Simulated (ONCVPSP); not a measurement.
**Pseudopotential generation for Bi**

System: bismuth (Bi, Z = 83), core [Xe] 4f14, reference valence 5d10 6s2 6p2 (an ion of charge +1), valence charge 15.
Method: ONCV potential, PBE, fully relativistic, made with ONCVPSP 4.0.1.

## What the run reported

- outcome: ended with an error
- hardware: 1 CPU thread, shared host

## What went wrong

The generator stopped with the message “ERROR pspot: first pseudo wave function has node, program will stop”. In words: the optimised pseudo-wave of the first projector has a node, so the radial equation cannot be inverted for a potential. It was at work on the s channel when it stopped.

## The input
```
# ATOM AND REFERENCE CONFIGURATION
# atsym  z   nc   nv     iexc    psfile
  Bi 83.00   12    3        4      upf
#
#   n    l    f
    1    0    2.00
    2    0    2.00
    2    1    6.00
    3    0    2.00
    3    1    6.00
    3    2   10.00
    4    0    2.00
    4    1    6.00
    4    2   10.00
    4    3   14.00
    5    0    2.00
    5    1    6.00
    5    2   10.00
    6    0    2.00
    6    1    2.00
#
# PSEUDOPOTENTIAL AND OPTIMIZATION
# lmax
    2
#
#   l,   rc,      ep,       ncon, nbas, qcut
    0    1.45    0.00    3    6    5.20
    1    1.85    0.00    4    8    4.30
    2    1.20    0.00    4    7    8.50
#
# LOCAL POTENTIAL
# lloc, lpopt,  rc(5),   dvloc0
    4    5    0.95    2.00
#
# VANDERBILT-KLEINMAN-BYLANDER PROJECTORs
# l, nproj, debl
    0    2    2.90
    1    1    1.10
    2    3    3.90
#
# MODEL CORE CHARGE
# icmod, fcfact, rcfact
    0    0.00    0.00
#
# LOG DERIVATIVE ANALYSIS
# epsh1, epsh2, depsh
   -3.00    5.00    0.02
#
# OUTPUT GRID
# rlmax, drl
    6.00    0.01
#
# TEST CONFIGURATIONS
# ncnf
    4
# nvcnf
#   n    l    f
    3
    5    2   10.00
    6    0    2.00
    6    1    3.00
#
    3
    5    2   10.00
    6    0    2.00
    6    1    1.00
#
    3
    5    2   10.00
    6    0    2.00
    6    1    0.00
#
    3
    5    2   10.00
    6    0    1.00
    6    1    4.00
#
```

Command:
```bash
oncvpspr.x < Bi.dat > Bi.out
```

## The program's output (extracts)
```
ONCVPSP  (Optimized Norm-Conservinng Vanderbilt PSeudopotential)
relativistic version 4.0.1

#   n    l    f        energy (Ha)
    1    0    2.00    -3.3269397D+03
    2    0    2.00    -5.9744705D+02
    2    1    6.00    -4.8866782D+02    -5.7393378D+02
    3    0    2.00    -1.4441973D+02
    3    1    6.00    -1.1472502D+02    -1.3381691D+02
    3    2   10.00    -9.3349534D+01    -9.7395796D+01
    4    0    2.00    -3.3375379D+01
    4    1    6.00    -2.4063154D+01    -2.8767987D+01
    4    2   10.00    -1.5704785D+01    -1.6582649D+01
    4    3   14.00    -5.7966575D+00    -5.9984049D+00
    5    0    2.00    -6.0777077D+00
    5    1    6.00    -3.5765024D+00    -4.4821557D+00
    5    2   10.00    -1.2449916D+00    -1.3554585D+00
    6    0    2.00    -8.0998988D-01
    6    1    2.00    -3.9778720D-01    -4.8257537D-01

Reference configufation results
  iterations    19
  all-electron total energy (Ha)   -2.15811648D+04

Begin loop to  construct optimized pseudo wave functions
and semi-local pseudopoentials for all angular momenta

   Wellstate for l =  0  n =  8 kap= -1
     eigenvalue =   2.0900
     asymptotic potential =   2.5900
     half-point radius =  3.4505

Calculating optimized projector #   1

 for l=   0

    Fraction of norm inside rc  0.143224
    Optimizing pswf for qcut=   5.21 a_B^-1,  ecut=  13.57 Ha
    Residual kinetic energy error=  1.34D-04 Ha
 ERROR pspot:  first pseudo wave function has node,          program will stop
 ERROR pspot: try changing psp parameters for this l
```

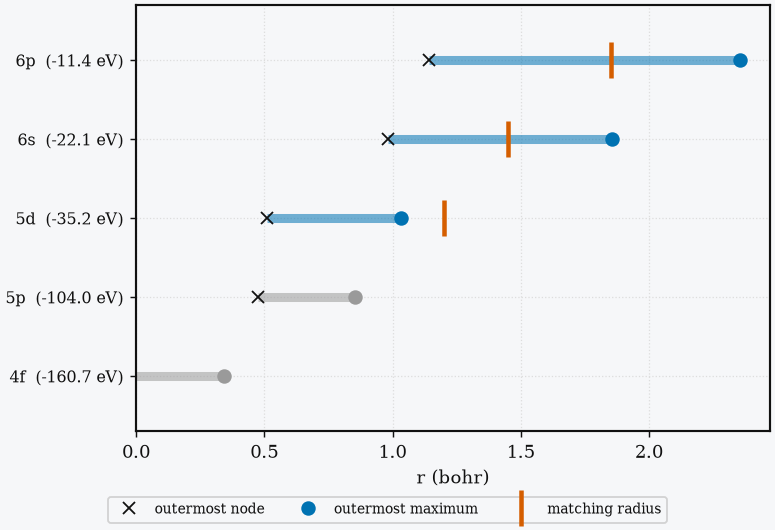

Fig. 1: Outer shells of the all-electron reference atom: each bar runs from the outermost node (or the nucleus) to the outermost maximum of u(r); the tick is the radius chosen for the pseudo-wave. Shells without a tick have no pseudo-wave of their own. Levels, nodes and maxima are from ld1.x, scalar-relativistic.

- Radii against the shells: 5d: 1.20 bohr, outside the maximum; 6s: 1.45 bohr, between node and maximum; 6p: 1.85 bohr, between node and maximum.

Time and hardware: the ONCVPSP run behind this lasted 0.27 s of wall time on one thread (processor not recorded).
